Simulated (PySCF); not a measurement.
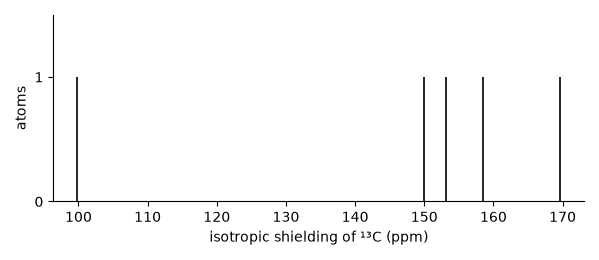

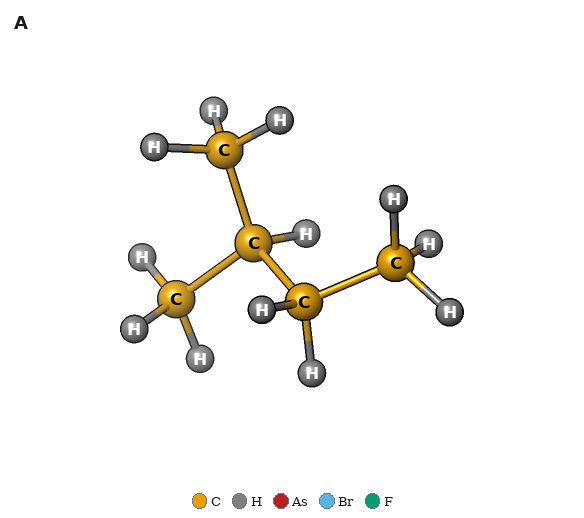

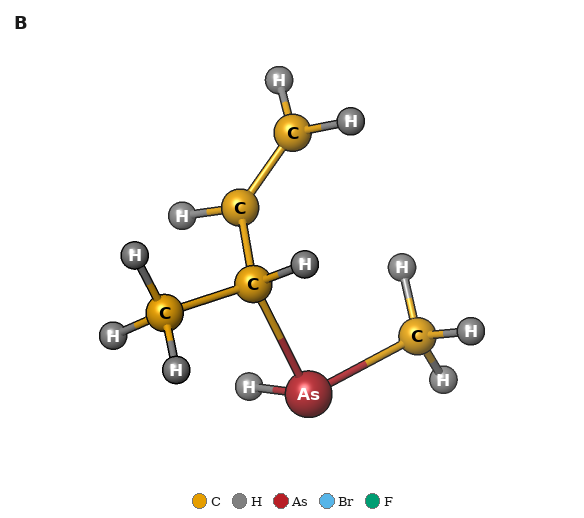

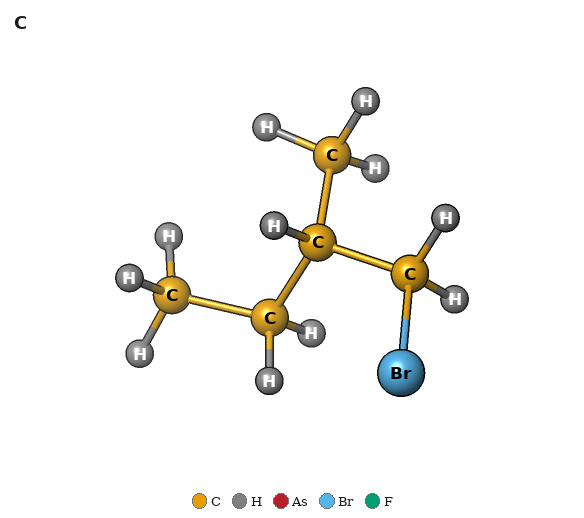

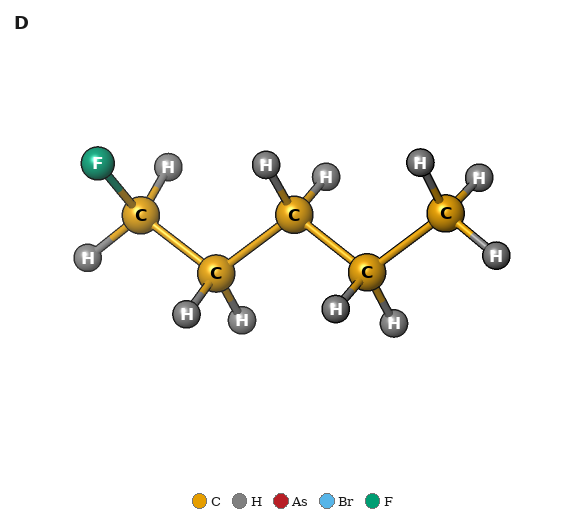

The sticks are computed shieldings of one of the molecules, for one fixed geometry (GFN2-xTB) with near-equal lines merged to their mean. Low shielding means a high chemical shift. Method: GIAO PBE0/pcSseg-1 NMR shielding, non-relativistic, gas phase (PySCF 2.14.0).

### Which molecule gives this pattern?

D, `CCCCCF`. Its 5 C atoms give lines at 99.8, 150.0, 153.1, 158.5, 169.6 ppm.

Time and hardware: 4 timed runs behind this (PBE0/pcSseg-1 NMR shielding; inputs of 17 atoms) took 18 to 28 s of wall time each, on one thread (processor not recorded).
